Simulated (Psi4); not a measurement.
Energy and gradient calculation, with input and output: HCl

- system: HCl, SMILES Cl
- method: PBE0/def2-SVP, RKS (Psi4 1.11)

The geometry comes from this level: PBE0-D4/def2-TZVP.

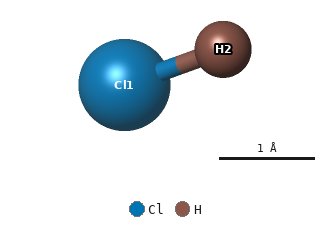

Fig. 1: The input geometry (ball-and-stick view, seen at an oblique angle; atoms are numbered from 1 in the order of the input). Bond lengths as drawn: Cl–H 1.28 Å.

**Input (calc.py)**
```python
import psi4

psi4.set_memory(1600000000)
psi4.set_num_threads(1)
psi4.set_output_file('output.dat', False)

geom = psi4.geometry("""
Cl     0.546000    -0.178500     0.280800
H     -0.546000     0.178500    -0.280800
symmetry c1
""")

psi4.set_options({
    'basis': 'def2-SVP',
    'scf_type': 'df',
    'soscf': True,
})

e, wfn = psi4.gradient('pbe0', return_wfn=True)
print('gradient / Eh bohr^-1')
print(e.np.round(6))
print(f'energy = {wfn.energy():.10f} Eh')
```

Launched with:
```bash
python calc.py
```

**The program's output**
```
Psi4 1.11 release

gradient() will perform analytic gradient computation.

   => Loading Basis Set <=

    Name: DEF2-SVP
    Role: ORBITAL
    Keyword: BASIS

         ---------------------------------------------------------
                                   SCF
                              RKS Reference
                        1 Threads,   1525 MiB Core
         ---------------------------------------------------------

  ==> Geometry <==

    Molecular point group: c1
    Full point group: C_inf_v

    Geometry (in Angstrom), charge = 0, multiplicity = 1:

       Center              X                  Y                   Z               Mass
    ------------   -----------------  -----------------  -----------------  -----------------
         CL          -0.000000000000     0.000000000000     0.035823152977    34.968852682000
         H            0.000000000000    -0.000000000000    -1.242968292099     1.007825032230

  Running in c1 symmetry.

  Rotational constants: A = ************  B =     10.52329  C =     10.52329 [cm^-1]
  Rotational constants: A = ************  B = 315480.32967  C = 315480.32967 [MHz]
  Nuclear repulsion =    7.034776949773978

  Charge       = 0
  Multiplicity = 1
  Electrons    = 18
  Nalpha       = 9
  Nbeta        = 9

  ==> Algorithm <==

  SCF Algorithm Type is DF.
  DIIS enabled.
  MOM disabled.
  Fractional occupation disabled.
  Guess Type is SAD.
  Energy threshold   = 1.00e-08
  Density threshold  = 1.00e-08
  Integral threshold = 1.00e-12

  ==> Primary Basis <==

  Basis Set: DEF2-SVP
    Blend: DEF2-SVP
    Number of shells: 11
    Number of basis functions: 23
    Number of Cartesian functions: 24
    Spherical Harmonics?: true
    Max angular momentum: 2

  ==> DFT Potential <==

   => LibXC <=

    Version 7.1.2

   => Composite Functional: PBE0 <=

    PBE0 Hyb-GGA Exchange-Correlation Functional

    Deriv               =              1
    GGA                 =           TRUE
    Meta                =          FALSE

    Exchange Hybrid     =           TRUE
    MP2 Hybrid          =          FALSE

   => Exchange Functionals <=

    0.7500   Perdew, Burke & Ernzerhof

   => Exact (HF) Exchange <=

    0.2500               HF

   => Correlation Functionals <=

    1.0000   Perdew, Burke & Ernzerhof

   => LibXC Density Thresholds  <==

    XC_HYB_GGA_XC_PBEH:  1.00E-15

   => Molecular Quadrature <=

    Radial Scheme          =       TREUTLER
    Pruning Scheme         =           NONE
    Nuclear Scheme         =       TREUTLER

    Blocking Scheme        =         OCTREE
    BS radius alpha        =              1
    Pruning alpha          =              1
    Radial Points          =             75
    Spherical Points       =            302
    Total Points           =          42353
    Total Blocks           =            375
    Max Points             =            254
    Max Functions          =             23
    Weights Tolerance      =       1.00E-15

   => Loading Basis Set <=

    Name: (DEF2-SVP AUX)
    Role: JKFIT
    Keyword: DF_BASIS_SCF

  ==> Integral Setup <==

  DFHelper Memory: AOs need 0.001 GiB; user supplied 1.091 GiB.
  SCF_SUBTYPE=INCORE selected. In-core MEM_DF algorithm will be used.
  Using in-core AOs.

  ==> MemDFJK: Density-Fitted J/K Matrices <==

    J tasked:                   Yes
    K tasked:                   Yes
    wK tasked:                   No
    Memory [MiB]:              1117
    Algorithm:                 Core
    Schwarz Cutoff:           1E-12
    Mask sparsity (%):       0.0000
    Fitting Condition:        1E-10

   => Auxiliary Basis Set <=

  Basis Set: (DEF2-SVP AUX)
    Blend: DEF2-UNIVERSAL-JKFIT
    Number of shells: 44
    Number of basis functions: 146
    Number of Cartesian functions: 175
    Spherical Harmonics?: true
    Max angular momentum: 4

  Cached 100.0% of DFT collocation blocks in 0.026 [GiB].

  Minimum eigenvalue in the overlap matrix is 5.4933655722E-02.
  Reciprocal condition number of the overlap matrix is 1.7898596579E-02.
    Using symmetric orthogonalization.

  ==> Pre-Iterations <==

  SCF Guess: Superposition of Atomic Densities via on-the-fly atomic UHF (no occupation information).

   -------------------------
    Irrep   Nso     Nmo
   -------------------------
     A         23      23
   -------------------------
    Total      23      23
   -------------------------

  ==> Iterations <==

                           Total Energy        Delta E     RMS |[F,P]|

   @DF-RKS iter SAD:  -460.40920276920735   -4.60409e+02   0.00000e+00
   @DF-RKS iter   1:  -460.48590404268651   -7.67013e-02   7.77083e-03 DIIS/ADIIS
   @DF-RKS iter   2:  -460.49332757251074   -7.42353e-03   5.83111e-03 DIIS/ADIIS
   @DF-RKS iter   3:  -460.50206731867280   -8.73975e-03   3.39306e-04 SOKS, nmicro=4
   @DF-RKS iter   4:  -460.50210270681771   -3.53881e-05   1.05306e-06 SOKS, nmicro=4
   @DF-RKS iter   5:  -460.50210270716252   -3.44812e-10   5.01451e-09 SOKS, nmicro=conv
  Energy and wave function converged.

  ==> Post-Iterations <==

   Electrons on quadrature grid:
      Ntotal   =   17.9999999786 ; deviation = -2.136e-08

    Orbital Energies [Eh]
    ---------------------

    Doubly Occupied:

       1A   -101.675164     2A     -9.526912     3A     -7.268379
       4A     -7.258307     5A     -7.258307     6A     -0.854442
       7A     -0.475444     8A     -0.331766     9A     -0.331766

    Virtual:

      10A      0.035029    11A      0.341862    12A      0.541413
      13A      0.702001    14A      0.702001    15A      0.794139
      16A      0.794139    17A      0.868750    18A      0.887986
      19A      0.887986    20A      1.167643    21A      1.574617
      22A      1.574617    23A      2.278194

    Final Occupation by Irrep:
              A
    DOCC [     9 ]
    NA   [     9 ]
    NB   [     9 ]

  @DF-RKS Final Energy:  -460.50210270716252

   => Energetics <=

    Nuclear Repulsion Energy =              7.0347769497739776
    One-Electron Energy =                -649.9250616789752257
    Two-Electron Energy =                 203.8777975731031233
    DFT Exchange-Correlation Energy =     -21.4896155510644178
    Empirical Dispersion Energy =           0.0000000000000000
    VV10 Nonlocal Energy =                  0.0000000000000000
    Total Energy =                       -460.5021027071625213

Computation Completed

Properties will be evaluated at   0.000000,   0.000000,   0.000000 [a0]

Properties computed using the SCF density matrix

 Multipole Moments:

 ------------------------------------------------------------------------------------
     Multipole            Electronic (a.u.)      Nuclear  (a.u.)        Total (a.u.)
 ------------------------------------------------------------------------------------

 L = 1.  Multiply by 2.5417464519 to convert [e a0] to [Debye]
 Dipole X            :          0.0000000            0.0000000            0.0000000
 Dipole Y            :         -0.0000000           -0.0000000           -0.0000000
 Dipole Z            :          0.6584794           -1.1980385           -0.5395592
 Magnitude           :                                                    0.5395592

 ------------------------------------------------------------------------------------

	total time  =          1 seconds =       0.02 minutes

         ------------------------------------------------------------
                                   SCF GRAD
         ------------------------------------------------------------

  ==> Geometry <==

    Molecular point group: c1
    Full point group: C_inf_v

    Geometry (in Angstrom), charge = 0, multiplicity = 1:

       Center              X                  Y                   Z               Mass
    ------------   -----------------  -----------------  -----------------  -----------------
         CL          -0.000000000000     0.000000000000     0.035823152977    34.968852682000
         H            0.000000000000    -0.000000000000    -1.242968292099     1.007825032230

  Nuclear repulsion =    7.034776949773978

  ==> Basis Set <==

  Basis Set: DEF2-SVP
    Blend: DEF2-SVP
    Number of shells: 11
    Number of basis functions: 23
    Number of Cartesian functions: 24
    Spherical Harmonics?: true
    Max angular momentum: 2

  ==> DFJKGrad: Density-Fitted SCF Gradients <==

    Gradient:                    1
    J tasked:                  Yes
    K tasked:                  Yes
    wK tasked:                  No
    Integrals threads:           1
    Memory [MiB]:             1144
    Schwarz Cutoff:          1E-12
    Fitting Condition:       1E-10

   => Auxiliary Basis Set <=

  Basis Set: (DEF2-SVP AUX)
    Blend: DEF2-UNIVERSAL-JKFIT
    Number of shells: 44
    Number of basis functions: 146
    Number of Cartesian functions: 175
    Spherical Harmonics?: true
    Max angular momentum: 4

  ==> DFT Potential <==

   => LibXC <=

    Version 7.1.2

   => Composite Functional: PBE0 <=

    PBE0 Hyb-GGA Exchange-Correlation Functional

    Deriv               =              1
    GGA                 =           TRUE
    Meta                =          FALSE

    Exchange Hybrid     =           TRUE
    MP2 Hybrid          =          FALSE

   => Exchange Functionals <=

    0.7500   Perdew, Burke & Ernzerhof

   => Exact (HF) Exchange <=

    0.2500               HF

   => Correlation Functionals <=

    1.0000   Perdew, Burke & Ernzerhof

   => LibXC Density Thresholds  <==

    XC_HYB_GGA_XC_PBEH:  1.00E-15

   => Molecular Quadrature <=

    Radial Scheme          =       TREUTLER
    Pruning Scheme         =           NONE
    Nuclear Scheme         =       TREUTLER

    Blocking Scheme        =         OCTREE
    BS radius alpha        =              1
    Pruning alpha          =              1
    Radial Points          =             75
    Spherical Points       =            302
    Total Points           =          42353
    Total Blocks           =            375
    Max Points             =            254
    Max Functions          =             23
    Weights Tolerance      =       1.00E-15

  -Total Gradient:
     Atom            X                  Y                   Z
    ------   -----------------  -----------------  -----------------
       1       -0.000000000000     0.000000000000    -0.004165857434
       2       -0.000000000000    -0.000000000000     0.004162972749

	total time  =          0 seconds =       0.00 minutes
```

**Standard output**
```
gradient / Eh bohr^-1
[[-0.        0.       -0.004166]
 [-0.       -0.        0.004163]]
energy = -460.5021027072 Eh
```

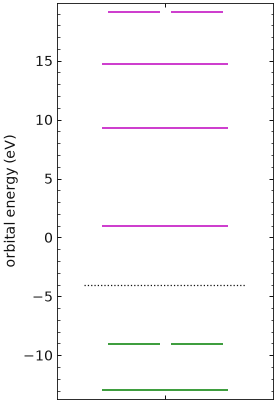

Fig. 2: Orbital energies near the frontier; the dotted line parts filled from empty levels, and levels within 0.02 eV of each other stand side by side. Highest filled −9.03 eV, lowest empty 0.95 eV, 9.98 eV apart.

**Results in brief**

```json
{"quantity": "outcome", "value": "converged"}
{"quantity": "total energy", "value": "−460.502103 hartree"}
{"quantity": "basis functions", "value": "23"}
{"quantity": "largest force", "value": "0.214 eV/Å"}
{"quantity": "HOMO", "value": "−9.03 eV"}
{"quantity": "LUMO", "value": "0.95 eV"}
{"quantity": "dipole moment", "value": "1.37 D"}
{"quantity": "hardware", "value": "1 thread of AMD EPYC (Zen 3), 24 GiB of memory available, shared host"}
{"quantity": "wall time", "value": "2.8 s"}
{"quantity": "peak memory", "value": "0.22 GiB"}
```
